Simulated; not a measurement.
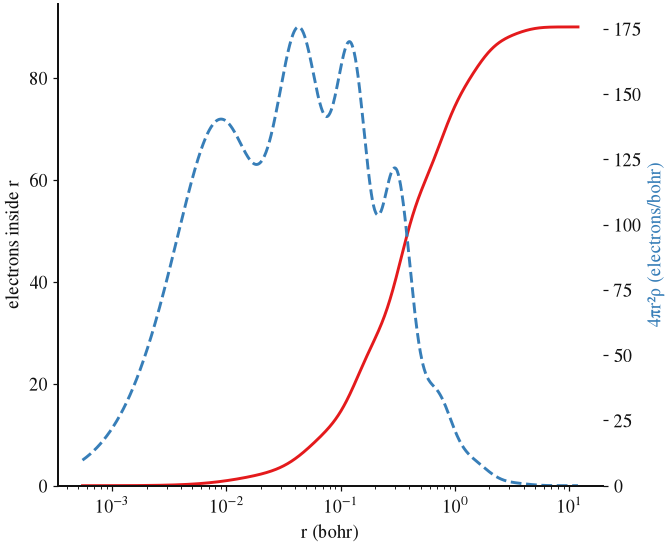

Pa⁺ (Z = 91, 90 electrons); electrons: [Rn] 5f2 7s2 (5f5/2: 2). The calculation used the in-house radial solver at this level: Dirac Kohn-Sham, PBE, spin-unpolarised, spherical densities, point nucleus.

The plot shows the number of electrons inside radius r (solid) and the radial density 4πr²ρ (dashed).

> What does the plot show?

The count levels off at 90 electrons. Half of them lie within 0.341 bohr, 90 % within 1.45 bohr and 99 % within 3.90 bohr. The radial density has minima at 0.0183, 0.0755 and 0.212 bohr, where the count stands at 2.1, 10.9 and 30.1; these part the shells that the density resolves.

Cost: the run behind this took 0.22 s (wall time) on one thread (processor not recorded).
